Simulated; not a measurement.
# Run report: C$_{4}$H$_{6}$F$_{2}$, molecular dynamics (part 2 of 2)

The same run, continued: C$_{4}$H$_{6}$F$_{2}$; RKS r2SCAN-d3bj/def2-SVP. The geometry comes from this level: PBE0-D4/def2-TZVP.

Geometry of the input (Å):
```
C  -1.3988  -0.4296  -1.2966
C  -0.3093  0.2316  -0.5307
C  0.3209  -0.3051  0.5038
C  1.4098  0.3716  1.2582
F  1.0950  0.4193  2.5857
F  1.5956  1.6490  0.8429
H  -1.1286  -0.5242  -2.3528
H  -2.3130  0.1707  -1.2617
H  -1.6241  -1.4236  -0.9069
H  -0.0188  1.2292  -0.8500
H  0.0739  -1.3005  0.8628
H  2.3746  -0.1437  1.1794
```

### Trajectory as extended XYZ, continued
```
12
Properties=species:S:1:pos:R:3:forces:R:3 step=6 time_fs=3.0 energy=-9666.73626 temperature=209.3
C    -1.3947   -0.4210   -1.2764   -1.5229  -0.2980  -1.5793
C    -0.2891    0.2367   -0.5464   -0.1866   0.0229  -0.1017
C     0.3254   -0.3051    0.5152   -0.2624  -0.5715  -0.4031
C     1.4154    0.3603    1.2665   -0.4039   0.7123  -0.1294
F     1.0933    0.4131    2.5895    0.1007  -0.0227   0.1316
F     1.5831    1.6598    0.8352    0.0827  -0.6176   0.1665
H    -1.1720   -0.5725   -2.3911    0.0073   0.1739   1.1771
H    -2.3672    0.1922   -1.3148    1.2133  -0.4570   0.2812
H    -1.6840   -1.4171   -0.8725    0.2500   0.3503  -0.0298
H     0.0047    1.2164   -0.9491    0.1133   0.0187   0.3650
H     0.0761   -1.3525    0.8150    0.0913   0.7145   0.0664
H     2.3649   -0.1726    1.1663    0.5172  -0.0258   0.0555
12
Properties=species:S:1:pos:R:3:forces:R:3 step=9 time_fs=4.5 energy=-9666.69343 temperature=176.2
C    -1.3960   -0.4172   -1.2699   -1.5520  -0.5813  -1.5404
C    -0.2797    0.2392   -0.5546   -0.0617   0.0246   0.0630
C     0.3273   -0.3065    0.5202   -0.4347  -0.3426  -0.9334
C     1.4171    0.3564    1.2704   -0.0259   0.6450  -0.2839
F     1.0926    0.4099    2.5917    0.1727  -0.0034   0.0970
F     1.5769    1.6643    0.8316    0.1197  -0.9207   0.3048
H    -1.1936   -0.5921   -2.3789    0.1586   0.1631   1.0119
H    -2.3618    0.1906   -1.3341    1.0764  -0.2615   0.3976
H    -1.7078   -1.4063   -0.8555    0.3404   0.4351  -0.0210
H     0.0204    1.2134   -0.9896    0.0606  -0.2135   0.5852
H     0.0792   -1.3610    0.7935    0.0644   0.7421   0.1727
H     2.3773   -0.1898    1.1608    0.0814   0.3132   0.1464
12
Properties=species:S:1:pos:R:3:forces:R:3 step=12 time_fs=6.0 energy=-9666.68666 temperature=170.5
C    -1.4001   -0.4145   -1.2662   -0.9163  -0.7450  -0.8866
C    -0.2703    0.2418   -0.5628   -0.0461  -0.1859   0.2691
C     0.3284   -0.3084    0.5236   -0.4206   0.2525  -1.4210
C     1.4187    0.3537    1.2737    0.2699   0.5586  -0.4273
F     1.0920    0.4068    2.5939    0.2245   0.0170   0.0601
F     1.5709    1.6678    0.8284    0.1499  -1.1297   0.4173
H    -1.2117   -0.6084   -2.3460    0.3784   0.0295   0.2375
H    -2.3342    0.1840   -1.3448    0.3519   0.2618   0.4283
H    -1.7244   -1.3865   -0.8387    0.3179   0.2514   0.0866
H     0.0376    1.2061   -1.0178    0.0489  -0.2365   0.6716
H     0.0836   -1.3542    0.7758   -0.0601   0.3507   0.3501
H     2.3915   -0.2003    1.1584   -0.2982   0.5755   0.2144
12
Properties=species:S:1:pos:R:3:forces:R:3 step=16 time_fs=8.0 energy=-9666.63060 temperature=127.9
C    -1.4078   -0.4129   -1.2633    0.4086  -0.6872   0.3258
C    -0.2581    0.2445   -0.5728   -0.2185  -0.7436   0.5706
C     0.3288   -0.3101    0.5240   -0.1811   1.1036  -1.7737
C     1.4216    0.3517    1.2770    0.1941   0.6195  -0.5406
F     1.0917    0.4026    2.5971    0.2530   0.0399   0.0051
F     1.5631    1.6705    0.8247    0.1848  -1.2466   0.5172
H    -1.2224   -0.6301   -2.2986    0.6123  -0.2479  -1.0647
H    -2.2898    0.1868   -1.3453   -0.8734   1.0701   0.3259
H    -1.7365   -1.3533   -0.8127    0.1454  -0.2109   0.3109
H     0.0624    1.1898   -1.0335    0.1102   0.0678   0.5415
H     0.0867   -1.3360    0.7647   -0.2722  -0.3662   0.5646
H     2.4006   -0.1952    1.1624   -0.3633   0.6015   0.2174
12
Properties=species:S:1:pos:R:3:forces:R:3 step=19 time_fs=9.5 energy=-9666.65186 temperature=144.5
C    -1.4130   -0.4131   -1.2607    0.7726  -0.2866   0.4602
C    -0.2493    0.2451   -0.5792   -0.4158  -1.1195   0.6977
C     0.3287   -0.3092    0.5206    0.0215   1.1516  -1.6335
C     1.4241    0.3514    1.2784   -0.2151   0.8148  -0.5451
F     1.0918    0.3995    2.5994    0.2412   0.0518  -0.0457
F     1.5576    1.6708    0.8227    0.2076  -1.2090   0.5542
H    -1.2158   -0.6517   -2.2858    0.5249  -0.2814  -1.1707
H    -2.2746    0.2131   -1.3373   -0.9294   1.0272   0.2195
H    -1.7416   -1.3325   -0.7859    0.0140  -0.4125   0.3912
H     0.0835    1.1785   -1.0314    0.1577   0.3486   0.3473
H     0.0827   -1.3293    0.7698   -0.3219  -0.4574   0.5751
H     2.3987   -0.1765    1.1708   -0.0575   0.3724   0.1499
12
Properties=species:S:1:pos:R:3:forces:R:3 step=22 time_fs=11.0 energy=-9666.73748 temperature=209.9
C    -1.4169   -0.4139   -1.2575    0.4196   0.2499  -0.1753
C    -0.2413    0.2437   -0.5843   -0.5731  -1.1729   0.5995
C     0.3285   -0.3063    0.5144    0.1751   0.5343  -1.1030
C     1.4263    0.3527    1.2788   -0.7247   1.0328  -0.4957
F     1.0922    0.3965    2.6017    0.2029   0.0616  -0.1091
F     1.5522    1.6698    0.8213    0.2235  -1.0686   0.5634
H    -1.1984   -0.6791   -2.2966    0.1772  -0.0655  -0.3340
H    -2.2780    0.2604   -1.3244   -0.1417   0.2700   0.1235
H    -1.7461   -1.3200   -0.7511   -0.0240  -0.2857   0.2654
H     0.1080    1.1743   -1.0217    0.1215   0.4178   0.2023
H     0.0721   -1.3316    0.7871   -0.2279  -0.0167   0.4131
H     2.3958   -0.1500    1.1823    0.3717   0.0432   0.0500
12
Properties=species:S:1:pos:R:3:forces:R:3 step=25 time_fs=12.5 energy=-9666.74619 temperature=217.2
C    -1.4200   -0.4142   -1.2545    0.0041   0.5586  -0.7296
C    -0.2343    0.2402   -0.5884   -0.6404  -0.8310   0.2633
C     0.3287   -0.3025    0.5061    0.3236  -0.3023  -0.3292
C     1.4272    0.3558    1.2783   -0.9684   1.0780  -0.4319
F     1.0928    0.3935    2.6039    0.1424   0.0742  -0.1844
F     1.5471    1.6676    0.8206    0.2266  -0.8364   0.5500
H    -1.1772   -0.7077   -2.3145   -0.2214   0.2129   0.6072
H    -2.2845    0.3133   -1.3090    0.6394  -0.5757   0.0111
H    -1.7511   -1.3132   -0.7108    0.0262   0.0759  -0.0386
H     0.1349    1.1787   -1.0075   -0.0294   0.1952   0.1530
H     0.0567   -1.3340    0.8131   -0.0768   0.5424   0.1673
H     2.4006   -0.1223    1.1950    0.5741  -0.1918  -0.0383
12
Properties=species:S:1:pos:R:3:forces:R:3 step=28 time_fs=14.0 energy=-9666.70497 temperature=186.2
C    -1.4231   -0.4135   -1.2528   -0.0890   0.6076  -0.7644
C    -0.2284    0.2352   -0.5920   -0.6308  -0.3059  -0.1449
C     0.3295   -0.2992    0.4973    0.5033  -0.8804   0.4512
C     1.4264    0.3608    1.2770   -0.7017   0.8340  -0.3741
F     1.0935    0.3907    2.6059    0.0685   0.0932  -0.2656
F     1.5423    1.6644    0.8204    0.2156  -0.5280   0.5163
H    -1.1606   -0.7320   -2.3201   -0.4908   0.3768   1.0547
H    -2.2781    0.3546   -1.2933    0.9277  -1.0410  -0.1178
H    -1.7555   -1.3049   -0.6714    0.0832   0.4008  -0.3555
H     0.1611    1.1871   -0.9900   -0.2287  -0.1485   0.1282
H     0.0395   -1.3253    0.8429    0.0279   0.8065  -0.0362
H     2.4169   -0.0984    1.2069    0.3147  -0.2153  -0.0918
12
Properties=species:S:1:pos:R:3:forces:R:3 step=31 time_fs=15.5 energy=-9666.70663 temperature=187.6
C    -1.4263   -0.4118   -1.2524    0.1872   0.5264  -0.3269
C    -0.2237    0.2297   -0.5959   -0.5784   0.1023  -0.4110
C     0.3312   -0.2974    0.4893    0.6936  -0.9856   1.0169
C     1.4243    0.3673    1.2750   -0.1208   0.3992  -0.3048
F     1.0944    0.3879    2.6076   -0.0070   0.1187  -0.3438
F     1.5377    1.6606    0.8209    0.1965  -0.1621   0.4604
H    -1.1542   -0.7484   -2.3040   -0.5633   0.3560   0.8737
H    -2.2526    0.3743   -1.2801    0.6705  -0.9882  -0.2442
H    -1.7582   -1.2883   -0.6393    0.0759   0.4872  -0.5236
H     0.1825    1.1925   -0.9698   -0.3705  -0.3697   0.0383
H     0.0227   -1.2999    0.8721    0.0318   0.6317  -0.1100
H     2.4396   -0.0789    1.2169   -0.2157  -0.1160  -0.1250
12
Properties=species:S:1:pos:R:3:forces:R:3 step=34 time_fs=17.0 energy=-9666.72487 temperature=201.4
C    -1.4292   -0.4091   -1.2525    0.7800   0.3657   0.4435
C    -0.2200    0.2243   -0.6005   -0.5009   0.2159  -0.4135
C     0.3342   -0.2974    0.4830    0.8441  -0.6460   1.2349
C     1.4221    0.3745    1.2725    0.3772  -0.0548  -0.2048
F     1.0952    0.3853    2.6089   -0.0735   0.1479  -0.4088
F     1.5333    1.6566    0.8219    0.1773   0.2424   0.3793
H    -1.1596   -0.7576   -2.2701   -0.4271   0.1288   0.1089
H    -2.2133    0.3736   -1.2722   -0.0689  -0.3965  -0.3491
H    -1.7594   -1.2617   -0.6182   -0.0197   0.2846  -0.4641
H     0.1961    1.1903   -0.9489   -0.3879  -0.3373  -0.1434
H     0.0065   -1.2615    0.8992   -0.0682   0.0988  -0.0286
H     2.4578   -0.0620    1.2242   -0.6324  -0.0494  -0.1543
12
Properties=species:S:1:pos:R:3:forces:R:3 step=38 time_fs=19.0 energy=-9666.64984 temperature=144.6
C    -1.4305   -0.4045   -1.2512    1.6076   0.2074   1.3742
C    -0.2164    0.2177   -0.6077   -0.3628  -0.0487  -0.0572
C     0.3405   -0.2989    0.4781    0.8269  -0.0338   1.1014
C     1.4201    0.3839    1.2686    0.5305  -0.5265  -0.0244
F     1.0962    0.3820    2.6098   -0.1380   0.1874  -0.4625
F     1.5278    1.6518    0.8238    0.1625   0.8021   0.2379
H    -1.1799   -0.7671   -2.2255   -0.0888  -0.3199  -1.1573
H    -2.1672    0.3633   -1.2735   -1.2026   0.7153  -0.4284
H    -1.7624   -1.2186   -0.6041   -0.2426  -0.2741  -0.0914
H     0.2020    1.1776   -0.9268   -0.2295   0.0299  -0.4542
H    -0.0181   -1.2092    0.9351   -0.2188  -0.6082   0.1493
H     2.4613   -0.0414    1.2287   -0.6444  -0.1309  -0.1874
12
Properties=species:S:1:pos:R:3:forces:R:3 step=41 time_fs=20.5 energy=-9666.63135 temperature=130.7
C    -1.4284   -0.4006   -1.2476    1.5101   0.4115   1.1622
C    -0.2145    0.2126   -0.6133   -0.1921  -0.2749   0.3012
C     0.3469   -0.3003    0.4767    0.4996   0.0232   0.9905
C     1.4197    0.3899    1.2656    0.2475  -0.7346   0.1313
F     1.0967    0.3798    2.6100   -0.1617   0.2137  -0.4800
F     1.5238    1.6492    0.8256    0.1653   1.1857   0.1260
H    -1.1983   -0.7808   -2.2172   -0.0044  -0.3711  -1.2403
H    -2.1592    0.3701   -1.2850   -1.2239   0.7961  -0.4158
H    -1.7703   -1.1917   -0.5967   -0.3726  -0.5958   0.1677
H     0.2002    1.1678   -0.9208   -0.0808   0.2853  -0.6219
H    -0.0415   -1.1832    0.9652   -0.1472  -0.6336   0.0781
H     2.4481   -0.0292    1.2274   -0.2399  -0.3055  -0.1992
12
Properties=species:S:1:pos:R:3:forces:R:3 step=44 time_fs=22.0 energy=-9666.68014 temperature=167.9
C    -1.4236   -0.3960   -1.2420    0.5789   0.6287   0.1825
C    -0.2130    0.2071   -0.6183    0.0935  -0.2371   0.5831
C     0.3543   -0.3017    0.4771   -0.0725  -0.2583   0.9730
C     1.4198    0.3946    1.2628   -0.1655  -0.8382   0.2827
F     1.0971    0.3779    2.6095   -0.1595   0.2345  -0.4884
F     1.5201    1.6480    0.8276    0.1826   1.4715   0.0344
H    -1.2172   -0.8020   -2.2340   -0.0898  -0.0475  -0.3778
H    -2.1762    0.3927   -1.3052   -0.4182   0.0656  -0.2984
H    -1.7858   -1.1770   -0.5862   -0.3393  -0.5400   0.1436
H     0.1966    1.1638   -0.9281   -0.0186   0.2632  -0.6377
H    -0.0677   -1.1700    0.9966    0.1102  -0.2571  -0.2043
H     2.4300   -0.0235    1.2219    0.2982  -0.4854  -0.1928
12
Properties=species:S:1:pos:R:3:forces:R:3 step=47 time_fs=23.5 energy=-9666.66777 temperature=159.1
C    -1.4178   -0.3902   -1.2360   -0.6410   0.4204  -0.7252
C    -0.2112    0.2012   -0.6223    0.4578   0.0751   0.7378
C     0.3615   -0.3036    0.4793   -0.6791  -0.4999   0.8931
C     1.4195    0.3979    1.2606   -0.3334  -0.9328   0.3969
F     1.0973    0.3762    2.6086   -0.1318   0.2477  -0.4959
F     1.5166    1.6484    0.8296    0.2117   1.6009  -0.0170
H    -1.2380   -0.8241   -2.2588   -0.1320   0.3454   0.5993
H    -2.2021    0.4167   -1.3319    0.4555  -0.6807  -0.0996
H    -1.8085   -1.1734   -0.5730   -0.1277  -0.1458  -0.1488
H     0.1924    1.1649   -0.9488   -0.0463  -0.0389  -0.4932
H    -0.0916   -1.1624    1.0236    0.3816   0.1254  -0.4888
H     2.4178   -0.0280    1.2122    0.5849  -0.5167  -0.1586
12
Properties=species:S:1:pos:R:3:forces:R:3 step=50 time_fs=25.0 energy=-9666.62435 temperature=126.5
C    -1.4132   -0.3837   -1.2313   -1.5832  -0.0886  -1.1270
C    -0.2087    0.1954   -0.6250    0.7577   0.4204   0.7876
C     0.3675   -0.3063    0.4831   -1.1136  -0.4424   0.6188
C     1.4188    0.3994    1.2590   -0.0436  -1.0837   0.4365
F     1.0974    0.3748    2.6070   -0.0846   0.2515  -0.5007
F     1.5132    1.6506    0.8315    0.2462   1.5459  -0.0210
H    -1.2614   -0.8391   -2.2716   -0.0421   0.5455   1.0870
H    -2.2190    0.4269   -1.3607    0.9118  -0.9591   0.1000
H    -1.8338   -1.1728   -0.5631    0.1280   0.2721  -0.4430
H     0.1872    1.1651   -0.9800   -0.0721  -0.3879  -0.2615
H    -0.1076   -1.1526    1.0405    0.5004   0.2347  -0.5887
H     2.4174   -0.0433    1.1992    0.3952  -0.3084  -0.0879
```

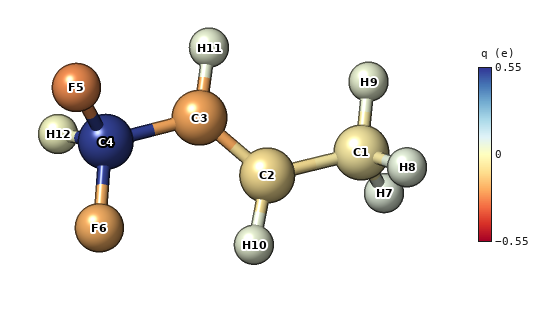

*Mulliken charges, as the colour of each atom (ball-and-stick view, seen at a tilt; atoms are numbered from 1 in the order of the input).*

By element: C −0.22 to +0.52, F −0.26 to −0.21 and H +0.02 to +0.07 e.

### Key numbers

- outcome: finished
- mean temperature over the second half: 169 K
- trajectory: 50 steps, 25 fs
- ensemble: nvt_nose_hoover
- temperature in the input: 300 K
- time step: 0.5 fs
- potential energy (last step): −9666.6244 eV
- mean-field energy (last step): −9666.5652 eV
- dispersion energy (last step): −0.0591 eV
- SCF solution under orbital rotations (last step): stable
- largest force (length of the vector) (last step): 1.945 eV/Å
- dipole moment (last step): 2.10 D
- hardware: 4 threads of Arm Neoverse V1, 23 GiB of memory available, shared host
- wall time: 97 s (CPU time 6.2 min)
- peak memory: 0.18 GiB

Warnings of the run: the dispersion correction has no parameters fitted for this combination and takes those fitted for r2SCAN with other terms. So short a trajectory is not equilibrated. The mean temperature stays far from the 300 K of the thermostat over the second half: the run isn't equilibrated.
